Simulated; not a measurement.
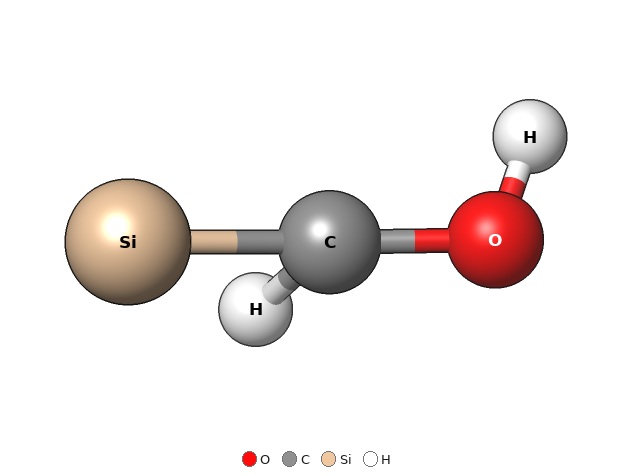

Computed geometry: PBE0-D4/def2-TZVP optimisation. No frequency run is at hand to confirm it as a minimum. Properties computed with RKS PBE0-D4/def2-TZVPP.

**Estimate the HOMO–LUMO gap.**

5.11 eV.

**Estimate the HOMO energy (Kohn–Sham orbital).**

−6.46 eV.

Timing: the PBE0-D4/def2-TZVPP run behind this (5 atoms in its input) took 1.3 s of wall time on 2 threads of Arm Neoverse V2. The host was shared with other jobs. The program was a development build.
